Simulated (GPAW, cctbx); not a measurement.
# (CdTe)1(HgTe)1: deformation density and structure factors from DFT

Question: by how much does bonding change the X-ray structure factors of (CdTe)1(HgTe)1, how firmly does DFT give the change, and what does a routine refinement make of it?

The cell is a (CdTe)1(HgTe)1 superlattice along [001] of the zinc-blende type, started at the mean lattice constant and relaxed freely, with no substrate. All numbers below are calculated.

## Step 1: Relax the structure

The density hangs on the geometry, so cell and atoms are relaxed first, with the symmetry held. The cutoff is set higher than for the density because stress converges slowly with plane waves.

Settings: GPAW 26.7.0, PBE, 570 eV, 5×5×4 k-points (along the axes of the calculation cell), Fermi–Dirac width 0.1 eV, BFGS to 0.03 eV/Å.

```text
cell
1.0
     4.698724561    0.000000000    0.000000000
     0.000000000    4.698724561    0.000000000
     0.000000000    0.000000000    6.645000000
Cd Te Hg
1 2 1
Direct
0.000000000 0.000000000 0.000000000
0.500000000 0.000000000 0.250000000
0.000000000 0.500000000 0.750000000
0.500000000 0.500000000 0.500000000
```

```console
$ OMP_NUM_THREADS=1 mpirun -n 4 gpaw python run.py > gpaw.log
```

```text
BFGS:    0       -9.570256        0.105419
BFGS:    1       -9.570726        0.094229
BFGS:    2       -9.572964        0.022923
cell  4.6887 4.6887 6.6256  90.00 90.00 90.00
volume 145.657 A^3, largest force 0.009 eV/A, largest stress 0.10 GPa
```

After 2 steps the volume has changed by -0.7 % and the energy by -0.003 eV; the largest stress left is 0.10 GPa. It took 68 s on 4 cores of Arm Neoverse N1 (shared host), peak memory 0.97 GiB.

Relaxed structure: P-4m2 (no. 115), a = 4.6887 Å, b = 4.6887 Å, c = 6.6256 Å, α = 90.00°, β = 90.00°, γ = 90.00°.

| atom | mult. | x | y | z |
| --- | --- | --- | --- | --- |
| Hg1 | 1 | 1/2 | 1/2 | 1/2 |
| Te1 | 2 | 1/2 | 0 | 0.2477 |
| Cd1 | 1 | 0 | 0 | 0 |

## Step 2: The all-electron density

X-rays see the whole electron density, so the PAW density is rebuilt with its core regions. Subtracting spherical free atoms from the same code cancels the cores and leaves the deformation density Δρ, the part due to bonding.

Settings: PBE, 450 eV, 6×6×4 k-points (along the axes of the calculation cell), Fermi–Dirac width 0.1 eV; primitive cell of 4 atoms.

```console
$ OMP_NUM_THREADS=1 mpirun -n 4 gpaw python run.py > gpaw.log
```

```text
|iter:   1|       0s |   -9.851026 | -0.26 |       |
|iter:   2|       2s |   -9.768656 | -2.10 | -1.35 |
|iter:   3|       5s |   -9.510912 | -1.66 | -1.39 |
...
|iter:   8|      17s |   -9.527550c| -5.54 | -3.78 |
|iter:   9|      19s |   -9.527551c| -6.75 | -4.69c|
|iter:  10|      21s |   -9.527551c| -7.68c| -4.92c|
```

```text
grid (48, 48, 70)  electrons 232.000  moved by bonding 0.758 e
deformation density beyond 0.5 A of the nuclei: max 0.100, min -0.064 e/A^3
atom        x       y       z   Voronoi charge  moment
Hg1    0.5000  0.5000  0.5000      0.187       0.00
Te2    0.5000  0.0000  0.2477     -0.199       0.00
Te3    0.0000  0.5000  0.7523     -0.199       0.00
Cd4    0.0000  0.0000  0.0000      0.212       0.00
mean inner potential of superposed free atoms 13.706 V
total magnetic moment 0.000 muB
```

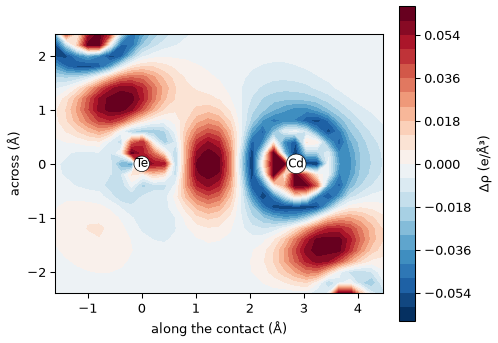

Deformation density in a plane through the shortest contact of the Te atom at the origin; red gains electrons, blue loses them.

Te gains most (-0.20 e) and Cd loses most (+0.21 e), as electronegativity suggests. Such charges fall far short of formal ones, since overlapping free atoms already put density on their neighbours. Along the shortest contact from the Te atom at the map's origin, Te–Cd at 2.86 Å, Δρ is +0.06 e/Å³ at the midpoint; the highest value on the line, +0.10, lies at the edge of the range, 0.5 Å from Cd, and is an atomic rather than a bond feature: a modest build-up. At the midpoints of other shortest contacts it is +0.05 (Hg–Te, 2.88 Å) e/Å³. Point values carry grid noise of about 0.01 e/Å³. The run needed 10 iterations, 31 s.

## Step 3: Structure factors

The Fourier components of Δρ, added to those of the free atoms, give the static X-ray structure factors; the Mott–Bethe relation turns them into the Fourier components V of the potential that fast electrons feel.

```text
static structure factors of the conventional cell: F in electrons, V (Mott-Bethe) in volts
   h  k  l      d  |F| table  |F| free   |F| DFT   change   |V| free  |V| DFT  change %
   0  0  1  6.6256    30.171    30.116    30.109   -0.007     0.544    0.554      1.9
   1  0  0  4.6887    31.149    31.084    31.071   -0.013     0.634    0.643      1.4
   1  0  1  3.8273   148.882   148.916   148.927    0.011     7.439    7.419     -0.3
   1  1  0  3.3154    24.416    24.344    24.055   -0.289     0.119    0.019    -84.1
   0  0  2  3.3128    24.451    24.380    24.093   -0.287     0.116    0.017    -85.0
   1  1  1  2.9649    31.097    31.105    31.106    0.001     0.660    0.659     -0.0
   1  0  2  2.7056    29.572    29.596    29.599    0.003     0.590    0.589     -0.3
   2  0  0  2.3443   186.733   186.716   186.546   -0.170     7.832    7.861      0.4
   1  1  2  2.3434   186.677   186.660   186.493   -0.167     7.828    7.857      0.4
   2  0  1  2.2101    27.378    27.407    27.403   -0.003     0.477    0.478      0.1
   0  0  3  2.2085    31.963    31.994    31.992   -0.003     0.687    0.687      0.1
   2  1  0  2.0969    28.256    28.278    28.301    0.023     0.515    0.512     -0.6
   2  1  1  1.9991   126.448   126.388   126.219   -0.168     4.863    4.885      0.4
   1  0  3  1.9980   126.384   126.323   126.158   -0.166     4.859    4.880      0.4
```

The largest X-ray change is -0.29 e on 110, 1.2 % of |F|. For electrons V goes as (Z − F)/g², so a change of F counts against Z − F, which is small at low angle and wherever the atoms' terms cancel: |V| of 002 moves by -85.0 % (0.12 to 0.02 V) against -1.2 % in |F|. These compare absolute values; so weak a component may also change sign. The last three rows still change by up to 0.17 e; the table stops while the angles are still low. The tabulated Hartree–Fock atoms differ from the free DFT atoms by up to 0.07 e, so the choice of reference atom matters too.

## Step 4: Convergence

Cheaper settings are set against the first, tightest run to find what the result needs. Some rows differ from it in more than one setting, so each label gives them all, and single effects show between rows that share the rest.

```
         run  ΔF 110 (e)  ΔF 002 (e)  ΔF 200 (e)  q(Te) (e)  moved (e)  time
450 eV 6×6×4      -0.289      -0.287      -0.170     -0.199      0.758  31 s
250 eV 5×5×4      -0.296      -0.295      -0.195     -0.191      0.754  16 s
350 eV 5×5×4      -0.291      -0.290      -0.178     -0.198      0.747  21 s
```

Within 0.01 e of the base on all three: 350 eV 5×5×4. The largest error, 0.025 e, comes with 250 eV 5×5×4. Times are from shared hosts.

## Step 5: What a spherical-atom refinement makes of it

Routine crystallography fits spherical atoms. To see the bias, intensities are simulated from tabulated atoms plus the DFT change ΔF, so that bonding alone can misfit (6704 reflections of the full sphere, merged to the counts below, to 0.45 Å, 1.5 % proportional noise plus counting noise, assumed isotropic U as listed, Δρ smeared by the mean U) and refined with cctbx over different ranges.

```csv
range,data,R1,GooF,U Hg1 (true 0.0041),U Te1 (true 0.0049),U Cd1 (true 0.0051),largest shift (Å),"Δρ max, min (e/Å³)"
all data,966,0.0051,1.03,0.0041,0.0049,0.0051,0.0000,"0.48, -0.46"
"low resolution, d > 0.84",169,0.0040,1.02,0.0042,0.0050,0.0052,0.0000,"0.23, -0.17"
"high order, d < 0.75",736,0.0057,1.04,0.0041,0.0049,0.0051,0.0001,"0.41, -0.38"
"occupancies free, d > 0.7",278,0.0040,0.99,0.0042,0.0050,0.0052,0.0000,"0.21, -0.21"
```

With all data GooF is 1.03, so at this noise the bonding hardly shows; the top residual peak lies 2.86 Å from Te and 2.86 Å from Te. No U is off by more than 3 s.u. at low resolution. With Hg1 held at 1 and the scale free, the other occupancies refine to Te1 1.001(0.001) and Cd1 1.001(0.001), within three s.u. of full.

## Step 6: Answer

Bonding moves 0.76 e in the primitive cell of (CdTe)1(HgTe)1 and changes the structure factors of the conventional cell in the table above by at most 0.29 e (110, 1.2 %). The shortest bond, Te–Cd, has Δρ = +0.06 e/Å³ at its midpoint. Within 0.01 e of the base on all three: 350 eV 5×5×4. The largest error, 0.025 e, comes with 250 eV 5×5×4. With all data GooF is 1.03, so at this noise the bonding hardly shows. Limits: static density, frozen cores, no spin–orbit coupling.

[Outputs are excerpts: Python notices, other lines and further rows are left out; steps that failed or that the build refused (PBEsol, TPSS) are not shown.]

[Logs are printed without paths, hosts, clocks, repeated set-up lines and the standing remarks that a program may print on its own settings, such as how far it seeks lower states.]
